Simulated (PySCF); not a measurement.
C6H7F3: geometry relaxation

C6H7F3, computed with PBE0-D3(BJ)/def2-SVP geometry optimisation, gas phase (PySCF 2.14.0).

It belongs to a series of runs on one base structure; here: H on C replaced by CH2CF3.

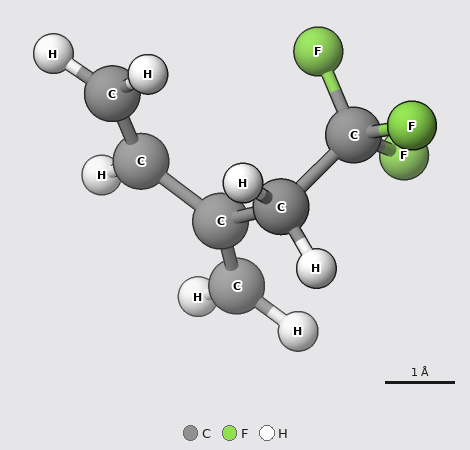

The starting structure (ball-and-stick view, seen at a tilt).

### Results in brief

```tsv
quantity	value
outcome	converged
total energy	−531.409989 hartree
dipole moment	1.99 D
point group	C1
hardware	1 CPU thread, shared host
wall time	3.8 min
peak memory	0.68 GiB
```

### The input
```
{"job": {"xc": "PBE0", "basis": "def2-SVP", "d3": "d3bj", "grid": 1, "shake": 0.01, "kind": "geom"}, "charge": 0, "multiplicity": 1}
C      1.685310     1.108950     0.954520
C      1.553530     0.178960     0.027410
C      0.335100    -0.225970    -0.688890
C      0.431290    -1.187910    -1.600410
C     -0.963790     0.434920    -0.363080
C     -1.642130    -0.245590     0.814700
F     -2.843760     0.272070     1.064230
F     -0.937140    -0.150720     1.958810
F     -1.834380    -1.552810     0.614090
H      2.609710     1.345970     1.423730
H      0.826370     1.723890     1.304650
H      2.449050    -0.371100    -0.247890
H     -0.507290    -1.501830    -2.140740
H      1.300250    -1.693770    -1.828530
H     -0.834040     1.480940    -0.090780
H     -1.647130     0.381630    -1.191090
```

The first line tells a small driver script what to run in PySCF; the rest is the geometry in Å.

Command:
```bash
OMP_NUM_THREADS=1 python <driver script> task.json out
```

### Log
```
step   0  E = -531.40229866  max force = 0.072329
step   1  E = -531.40921515  max force = 0.013618
step   2  E = -531.40981813  max force = 0.002307
step   3  E = -531.40981921  max force = 0.003512
step   4  E = -531.40994742  max force = 0.001037
step   5  E = -531.40996234  max force = 0.000764
step   6  E = -531.40998353  max force = 0.000186
step   7  E = -531.40998937  max force = 0.000360
optimisation converged
```

### Trajectory as extended XYZ (Å, eV, eV/Å), 7 of the 8 frames kept, from step=0 to step=7
```
16
Properties=species:S:1:pos:R:3:forces:R:3 step=0 energy=-14460.19308
C     1.6853    1.1090    0.9545   -1.6493   1.2319   0.5609
C     1.5535    0.1790    0.0274   -0.1328  -0.6293  -0.5406
C     0.3351   -0.2260   -0.6889    0.9631   0.6425   0.4998
C     0.4313   -1.1879   -1.6004   -3.7193   0.3267  -0.6031
C    -0.9638    0.4349   -0.3631    0.1779  -0.5391   1.0236
C    -1.6421   -0.2456    0.8147   -0.0227  -0.3827   0.6368
F    -2.8438    0.2721    1.0642   -0.1682   0.3699  -0.1230
F    -0.9371   -0.1507    1.9588   -0.0223   0.2017  -0.4083
F    -1.8344   -1.5528    0.6141    0.1144   0.0035  -0.3156
H     2.6097    1.3460    1.4237    1.0726   0.0852   0.3764
H     0.8264    1.7239    1.3047    0.4257  -0.4070  -0.1900
H     2.4491   -0.3711   -0.2479    0.2278  -0.2482  -0.1917
H    -0.5073   -1.5018   -2.1407    0.9816   0.1822   0.3858
H     1.3002   -1.6938   -1.8285    2.2645  -1.1523  -0.4931
H    -0.8340    1.4809   -0.0908    0.0362   0.3677   0.0314
H    -1.6471    0.3816   -1.1911   -0.5492  -0.0528  -0.6491
16
Properties=species:S:1:pos:R:3:forces:R:3 step=1 energy=-14460.38129
C     1.6894    1.1281    0.9647    0.2253  -0.2241   0.1994
C     1.5967    0.2113   -0.0075    0.0425   0.0890  -0.0082
C     0.3736   -0.2410   -0.6670   -0.1919   0.0342   0.0468
C     0.4173   -1.2255   -1.5764    0.7003  -0.5641  -0.1283
C    -0.9453    0.4047   -0.3293   -0.1408   0.0911  -0.0830
C    -1.7071   -0.2252    0.8190    0.0249   0.2906  -0.3854
F    -2.8853    0.4010    0.9685    0.0709  -0.1446   0.0722
F    -1.0560   -0.1291    1.9765    0.0384  -0.0995   0.1457
F    -1.9570   -1.5138    0.5870   -0.0371  -0.0385   0.1404
H     2.6650    1.3824    1.3959   -0.1297   0.0194  -0.0900
H     0.8155    1.5766    1.4367   -0.0861   0.1330  -0.0591
H     2.5150   -0.2570   -0.3790    0.0073   0.0182  -0.0070
H    -0.4683   -1.6095   -2.0820   -0.1459   0.0772  -0.0322
H     1.3736   -1.7393   -1.8127   -0.4625   0.3318   0.0936
H    -0.8158    1.4698   -0.0839   -0.0296  -0.0259  -0.0091
H    -1.6267    0.3527   -1.1956    0.1138   0.0122   0.1041
16
Properties=species:S:1:pos:R:3:forces:R:3 step=2 energy=-14460.39770
C     1.6673    1.1102    0.9736    0.0115   0.0354   0.0143
C     1.5931    0.1922    0.0011   -0.0067   0.0671   0.0411
C     0.3724   -0.2498   -0.6745    0.0966  -0.0144  -0.0152
C     0.4177   -1.2381   -1.5838   -0.0360  -0.0322  -0.0462
C    -0.9408    0.4090   -0.3400   -0.0544  -0.0154   0.0241
C    -1.6788   -0.2170    0.8225   -0.1149   0.0088   0.0200
F    -2.8573    0.3938    1.0094    0.0468   0.0245  -0.0288
F    -1.0042   -0.1277    1.9699    0.0870   0.0450   0.0681
F    -1.9327   -1.5096    0.6162    0.0043  -0.0711  -0.0784
H     2.6235    1.3850    1.4251    0.0116  -0.0249  -0.0368
H     0.7809    1.6089    1.3740    0.0256  -0.0164   0.0031
H     2.5149   -0.2855   -0.3491   -0.0084  -0.0203   0.0220
H    -0.4938   -1.5698   -2.0880    0.0514  -0.0511  -0.0422
H     1.3557   -1.7447   -1.8432   -0.1186   0.0878   0.0619
H    -0.8085    1.4739   -0.0993   -0.0035  -0.0045  -0.0173
H    -1.6248    0.3553   -1.1988    0.0077  -0.0180   0.0103
16
Properties=species:S:1:pos:R:3:forces:R:3 step=4 energy=-14460.40121
C     1.6804    1.1133    0.9700    0.0047   0.0476  -0.0533
C     1.5835    0.1933    0.0021   -0.0203  -0.0308  -0.0068
C     0.3606   -0.2462   -0.6732   -0.0146   0.0061  -0.0166
C     0.4083   -1.2359   -1.5810   -0.0088   0.0418  -0.0293
C    -0.9544    0.4094   -0.3381    0.0162  -0.0027   0.0117
C    -1.6814   -0.2187    0.8281   -0.0178   0.0037   0.0144
F    -2.8591    0.3888    1.0224    0.0248  -0.0131   0.0140
F    -0.9931   -0.1244    1.9699   -0.0186  -0.0065  -0.0061
F    -1.9289   -1.5136    0.6176   -0.0066   0.0121   0.0083
H     2.6527    1.3658    1.3976    0.0072   0.0140   0.0249
H     0.8124    1.6399    1.3744    0.0104  -0.0316   0.0113
H     2.4985   -0.3004   -0.3443   -0.0062  -0.0119   0.0123
H    -0.4827   -1.5864   -2.1083   -0.0114   0.0232   0.0364
H     1.3539   -1.7231   -1.8263    0.0485  -0.0410  -0.0052
H    -0.8262    1.4756   -0.1019    0.0017   0.0055  -0.0052
H    -1.6400    0.3487   -1.1941   -0.0093  -0.0165  -0.0106
16
Properties=species:S:1:pos:R:3:forces:R:3 step=5 energy=-14460.40162
C     1.6853    1.1185    0.9595   -0.0140   0.0096   0.0099
C     1.5876    0.1930   -0.0034    0.0327   0.0054   0.0198
C     0.3632   -0.2470   -0.6745    0.0350   0.0145   0.0326
C     0.4078   -1.2353   -1.5832   -0.0222  -0.0102  -0.0157
C    -0.9514    0.4075   -0.3353   -0.0101  -0.0013   0.0010
C    -1.6805   -0.2194    0.8320   -0.0062   0.0160  -0.0037
F    -2.8558    0.3917    1.0274    0.0108   0.0012  -0.0023
F    -0.9938   -0.1283    1.9743    0.0176  -0.0050   0.0054
F    -1.9332   -1.5129    0.6209    0.0015  -0.0045  -0.0021
H     2.6521    1.3805    1.3960    0.0023  -0.0220  -0.0274
H     0.8121    1.6311    1.3683   -0.0128   0.0160   0.0030
H     2.5015   -0.3033   -0.3486   -0.0010  -0.0022  -0.0029
H    -0.4973   -1.5738   -2.0923    0.0083  -0.0379  -0.0341
H     1.3478   -1.7360   -1.8349   -0.0393   0.0296   0.0133
H    -0.8220    1.4740   -0.1004   -0.0078  -0.0021  -0.0055
H    -1.6388    0.3457   -1.1908    0.0053  -0.0070   0.0087
16
Properties=species:S:1:pos:R:3:forces:R:3 step=6 energy=-14460.40220
C     1.6851    1.1205    0.9540    0.0066  -0.0045   0.0023
C     1.5857    0.1915   -0.0053   -0.0055  -0.0071   0.0018
C     0.3602   -0.2475   -0.6757   -0.0071  -0.0004   0.0064
C     0.4017   -1.2354   -1.5856    0.0071   0.0018   0.0013
C    -0.9533    0.4076   -0.3336   -0.0030   0.0008   0.0043
C    -1.6765   -0.2178    0.8377    0.0007   0.0023   0.0096
F    -2.8497    0.3945    1.0400    0.0018   0.0070  -0.0005
F    -0.9827   -0.1277    1.9761    0.0096  -0.0016   0.0006
F    -1.9319   -1.5112    0.6286    0.0006  -0.0031  -0.0054
H     2.6553    1.3762    1.3857   -0.0003   0.0010  -0.0053
H     0.8149    1.6391    1.3628    0.0008   0.0071  -0.0057
H     2.4983   -0.3091   -0.3476    0.0005   0.0015  -0.0036
H    -0.4984   -1.5803   -2.1000   -0.0025  -0.0004  -0.0010
H     1.3431   -1.7323   -1.8346   -0.0011   0.0013  -0.0037
H    -0.8235    1.4745   -0.1012   -0.0077   0.0015  -0.0045
H    -1.6436    0.3437   -1.1863   -0.0006  -0.0071   0.0035
16
Properties=species:S:1:pos:R:3:forces:R:3 step=7 energy=-14460.40236
C     1.6902    1.1226    0.9425    0.0100  -0.0046  -0.0058
C     1.5834    0.1878   -0.0103   -0.0185   0.0054   0.0048
C     0.3545   -0.2486   -0.6761    0.0017  -0.0088  -0.0091
C     0.3948   -1.2357   -1.5872   -0.0160   0.0131   0.0018
C    -0.9577    0.4066   -0.3291    0.0148  -0.0018  -0.0016
C    -1.6722   -0.2164    0.8482    0.0170  -0.0007   0.0071
F    -2.8420    0.3988    1.0592   -0.0020  -0.0008   0.0102
F    -0.9678   -0.1272    1.9805   -0.0122  -0.0060  -0.0068
F    -1.9312   -1.5095    0.6406   -0.0042   0.0049   0.0074
H     2.6638    1.3740    1.3685    0.0012   0.0100   0.0042
H     0.8249    1.6515    1.3488    0.0043  -0.0012  -0.0040
H     2.4928   -0.3193   -0.3519   -0.0015   0.0009  -0.0012
H    -0.5045   -1.5821   -2.1022   -0.0048   0.0064   0.0068
H     1.3368   -1.7291   -1.8382    0.0158  -0.0133  -0.0083
H    -0.8283    1.4744   -0.1010   -0.0030   0.0025  -0.0042
H    -1.6528    0.3385   -1.1773   -0.0025  -0.0060  -0.0014
```

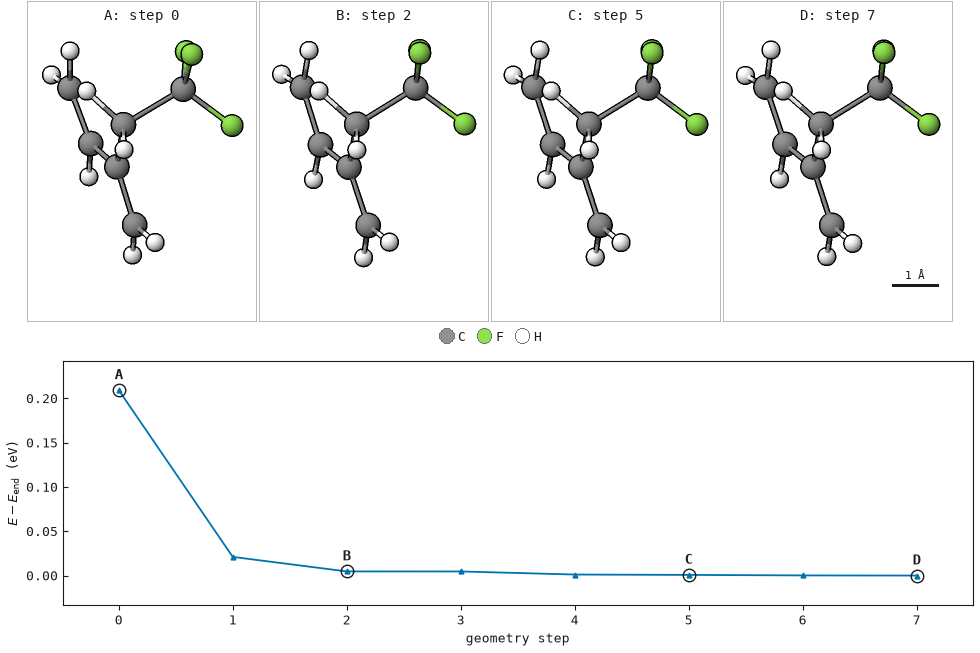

Frames of the relaxation (ball-and-stick view, seen at a tilt) above the curves, on which the letters mark them (steps are counted from 0).

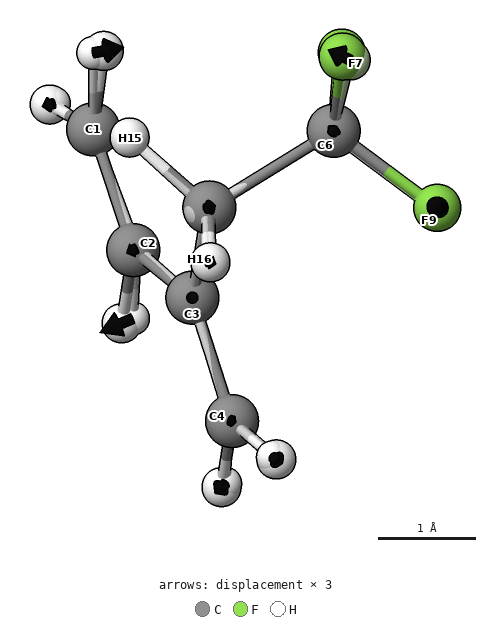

Start (faint) and end (solid) with the displacements as black arrows, magnified 3 times (ball-and-stick view, seen at a tilt). The two geometries are laid on each other by the best rigid fit. Over 7 geometry steps the energy falls by 0.209 eV. The largest force component goes from 3.7 to 0.018 eV/Å. The atom that moves furthest after the best rigid fit is H12 (0.13 Å). By element the largest moves are H 0.13 Å, F 0.10 Å, C 0.04 Å. Distances before and after: C4–H14 1.031 → 1.093 Å, C4–H13 1.128 → 1.093 Å, C1–H10 1.063 → 1.092 Å, C5–H16 1.075 → 1.099 Å. Among the angles that change: C3–C4–H13 118.0° → 121.8°, C3–C4–H14 124.6° → 120.9°, C3–C5–C6 111.0° → 114.3°. (Atoms are counted from 1 in the order of the input.)

Hardware: one thread of Intel Xeon at 2.5 GHz. The machine was shared with other jobs.
